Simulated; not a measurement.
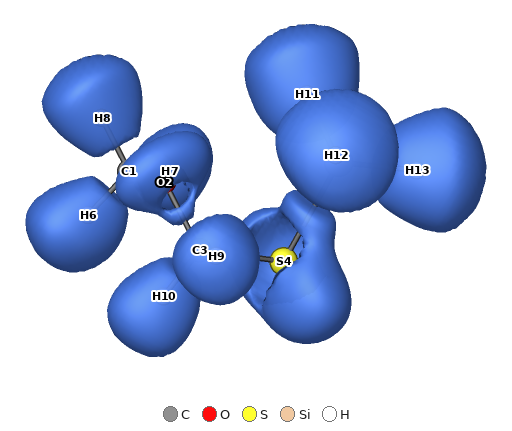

C$_{2}$H$_{8}$OSSi. Isosurface of the ELF at 0.8 (blue), seen at a tilt. Only the valence region is drawn (cores and ρ < 0.01 e/Å³ removed).

The calculation used UKS PBE-D4/6-31G* in the program.

```xyz
13

C    -0.6938   -0.7269    1.6364
O     0.5366   -0.2915    1.0566
C     0.8678   -0.9710   -0.1185
S    -0.2234   -0.5806   -1.5985
Si   -0.0613    1.5670   -1.4912
H    -0.6634   -1.8121    1.8609
H    -1.5481   -0.5229    0.9640
H    -0.8122   -0.1609    2.5718
H     1.8996   -0.6797   -0.3644
H     0.7982   -2.0716   -0.0066
H    -0.8902    2.1709   -0.3970
H     1.3721    1.9650   -1.2913
H    -0.5613    2.0796   -2.8076
```

Question: What do the ELF domains correspond to?

Answer: The ELF exceeds this value in one region between bonded C–S atoms (shared pairs), eight regions around hydrogen nuclei, one region on O in which the atom's valence shell and bonds are merged and one region on S in which the atom's valence shell and bonds are merged.

Values along some short contacts:
C–O (1.40 Å): the ELF peaks at about 0.85 between the atoms; a shared but strongly polarised pair. C–S (1.88 Å): the ELF peaks at about 0.90 between the atoms (localised, covalent bonding).

Cost: the PBE-D4/6-31G* relaxation behind this (13 atoms in its input) needed 40 s of wall time on 2 threads of Intel Xeon Gold 6455B (Sapphire Rapids), with a peak memory of 0.22 GiB. Command: `dft run input.yaml --threads 2 --pin off --max-ram 3072MiB --backend cpu --events-out ev --progress --plain --runs-dir out`. The host was shared, so the time is rough. The program was a development build.
